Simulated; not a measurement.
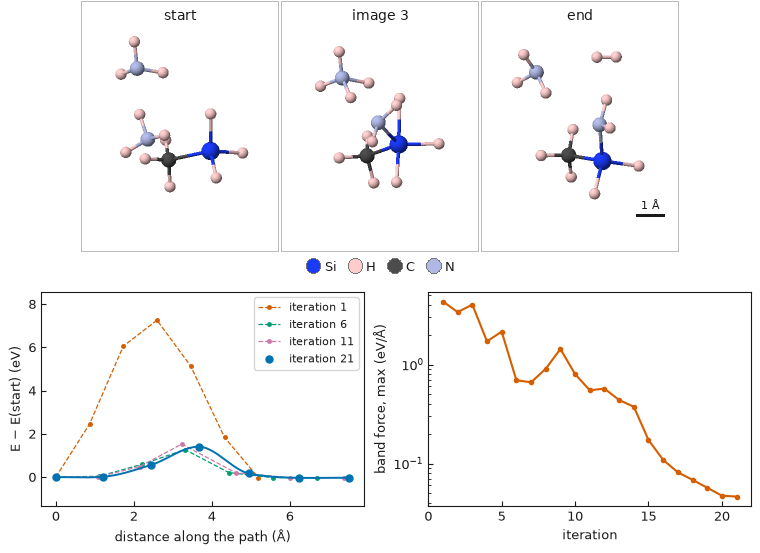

A search for the minimum-energy path of CH12N2Si by the nudged elastic band. Images are numbered from 0 (start) to 6 (end). The plot follows the band through its iterations. Style: ball-and-stick. Shown from a free direction.

Level of theory: RKS PBE0-D4/def2-SVP.

The input:
```yaml
crystal:
  periodic: [false, false, false]
  atoms:
    - {symbol: Si, position_ang: [0.160719, -0.084719, -1.896722]}
    - {symbol: H, position_ang: [-0.352481, -1.250123, -1.123291]}
    - {symbol: H, position_ang: [-0.982084, 0.712724, -2.406199]}
    - {symbol: H, position_ang: [0.867233, -0.656172, -3.083112]}
    - {symbol: C, position_ang: [1.371743, 0.933324, -0.901446]}
    - {symbol: H, position_ang: [-1.276339, 0.144576, 1.314943]}
    - {symbol: N, position_ang: [-1.686388, 0.799325, 0.649655]}
    - {symbol: H, position_ang: [0.303374, -1.697764, 1.094762]}
    - {symbol: N, position_ang: [0.167072, -1.338358, 2.032754]}
    - {symbol: H, position_ang: [0.859474, 1.361373, -0.039424]}
    - {symbol: H, position_ang: [1.780654, 1.744406, -1.508473]}
    - {symbol: H, position_ang: [2.208046, 0.319171, -0.557930]}
    - {symbol: H, position_ang: [-1.929966, 1.643026, 1.153779]}
    - {symbol: H, position_ang: [-2.552994, 0.394754, 0.317233]}
    - {symbol: H, position_ang: [1.034090, -0.893159, 2.308282]}
    - {symbol: H, position_ang: [0.028049, -2.132281, 2.645488]}
basis:
  gaussian: {orbitals: def2-SVP}
hamiltonian: {xc: pbe0, dispersion: d4}
neb:
  images: 5
  climbing: true
  max_iterations: 40
  initial_path: idpp
  final_atoms:
    - {symbol: Si, position_ang: [-0.354049, 1.104811, -1.389886]}
    - {symbol: H, position_ang: [-0.263791, -2.867019, -0.408550]}
    - {symbol: H, position_ang: [-0.663511, 2.559856, -1.451191]}
    - {symbol: H, position_ang: [-0.466599, 0.564858, -2.779769]}
    - {symbol: C, position_ang: [1.382534, 0.800565, -0.785184]}
    - {symbol: H, position_ang: [-0.348044, -0.083325, 1.725435]}
    - {symbol: N, position_ang: [-1.487708, 0.424427, -0.271771]}
    - {symbol: H, position_ang: [-0.112641, -2.523075, 0.242386]}
    - {symbol: N, position_ang: [0.158650, -0.844867, 2.167938]}
    - {symbol: H, position_ang: [1.560450, 1.309635, 0.164810]}
    - {symbol: H, position_ang: [2.112687, 1.164339, -1.512425]}
    - {symbol: H, position_ang: [1.556027, -0.268681, -0.638095]}
    - {symbol: H, position_ang: [-2.435472, 0.768374, -0.303001]}
    - {symbol: H, position_ang: [-1.490910, -0.580236, -0.162254]}
    - {symbol: H, position_ang: [1.107760, -0.528272, 2.323209]}
    - {symbol: H, position_ang: [-0.255180, -1.001288, 3.078648]}
```

Run as
```bash
dft run in.yaml --threads 8 --pin off --events-out ev --progress --plain --max-ram 19148MiB
```

> Did the band converge, and can the barrier be trusted?

The run is converged, with reservations. The band converged in 21 iterations. The largest component of the band force went from 4.3 to 0.046 eV/Å. The climbing image converged on the top of the path. The largest force component is 0.35 eV/Å at the start and 0.48 eV/Å at the end; unless such forces sit on atoms held in place, that end is no minimum, and the barrier measured from it can be far off. The first iteration put the highest image at 7.26 eV. The energy climbs by 1.40 eV to image 3 and then falls by 1.43 eV, so the end point sits at −0.03 eV. Image 5 lies below both ends, at −0.04 eV, so an end isn't at the bottom of its valley.

The run took 2.2 min on 8 threads of Arm Neoverse V1, with other jobs on the host.
